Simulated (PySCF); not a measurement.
C$_{3}$H$_{7}$O$_{2}$P (SMILES COC(=O)PC)

```yaml
atoms:
  - { symbol: C, position_ang: [2.2606, -0.1646, 0.4217] }
  - { symbol: O, position_ang: [0.9132, -0.3920, 0.0206] }
  - { symbol: C, position_ang: [0.0027, -0.5008, 0.9848] }
  - { symbol: O, position_ang: [0.2195, -0.4179, 2.1629] }
  - { symbol: P, position_ang: [-1.6215, -0.9162, 0.2139] }
  - { symbol: C, position_ang: [-1.7756, 0.5713, -0.8790] }
  - { symbol: H, position_ang: [2.8772, -0.3417, -0.4557] }
  - { symbol: H, position_ang: [2.3789, 0.8633, 0.7696] }
  - { symbol: H, position_ang: [2.5297, -0.8468, 1.2298] }
  - { symbol: H, position_ang: [-2.3512, -0.4121, 1.2910] }
  - { symbol: H, position_ang: [-2.7830, 0.5863, -1.2896] }
  - { symbol: H, position_ang: [-1.0655, 0.4776, -1.6982] }
  - { symbol: H, position_ang: [-1.5895, 1.4939, -0.3328] }
```

Geometry: GFN2-xTB.

Theory: PBE0/pcSseg-1, SCF density, gas phase, non-relativistic (PySCF 2.14.0).

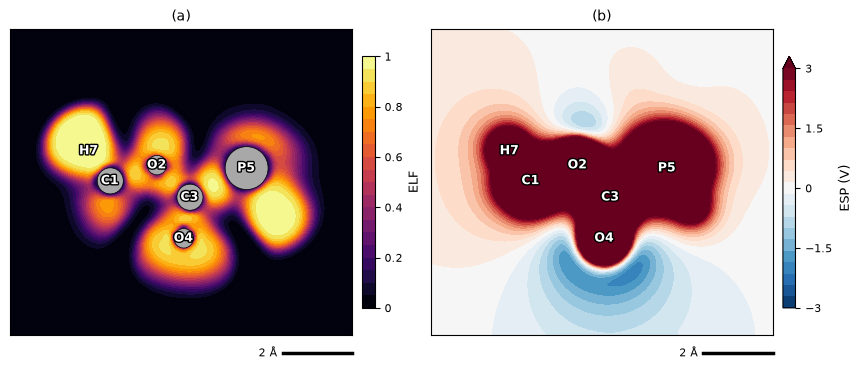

Figure 1. (a) ELF; (b) electrostatic potential on the plane of atoms O2, C3 and O4. Grey discs cover the atomic cores in the ELF map.

**What does the map show?**

Atoms in the plane: C, O, P and H. C–O (1.20 Å): the ELF peaks at about 0.85 between the atoms (a multiple bond). C–P (1.85 Å): the ELF peaks at about 0.95 between the atoms (a shared electron pair). C–H (1.09 Å): the ELF climbs to about 1 towards the hydrogen, as it does in any bond to H (an ordinary covalent bond to hydrogen). C–O (1.33 Å): the ELF peaks at about 0.85 between the atoms: a shared but strongly polarised pair. The ELF also peaks beside O4 and O2, away from the bonds: lone-pair regions. In this plane, outside the dense part of the molecule, the potential is most negative (−2.0 V) near O4.

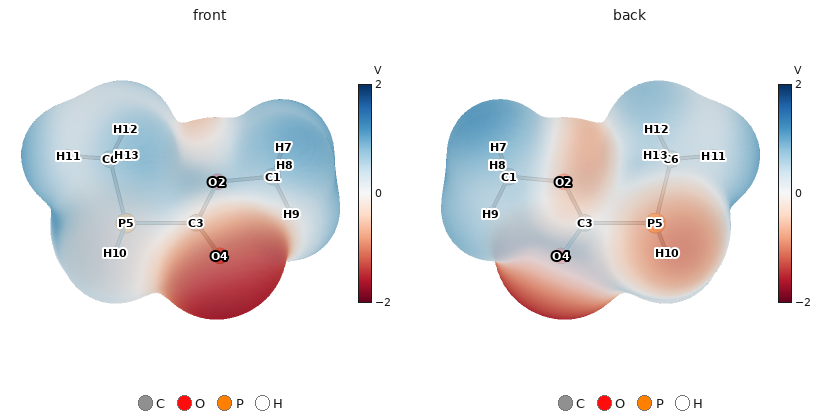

Figure 2. The molecular electrostatic potential painted on the density surface at 0.002 e/bohr³, seen from the front and from behind; red is negative and blue positive.

**Where is the surface potential most negative and most positive?**

The most negative region (about −1.7 V) lies over O4, the most positive (about +1.1 V) over C1, P5 and H7. O4 is a likely acceptor of a hydrogen bond.

**What dipole moment does the calculation give?**

Its dipole moment is 2.41 D.

Run time: the PBE0/pcSseg-1 NMR shielding run behind this (13 atoms in its input) took 19 s of wall time on one thread (processor not recorded).
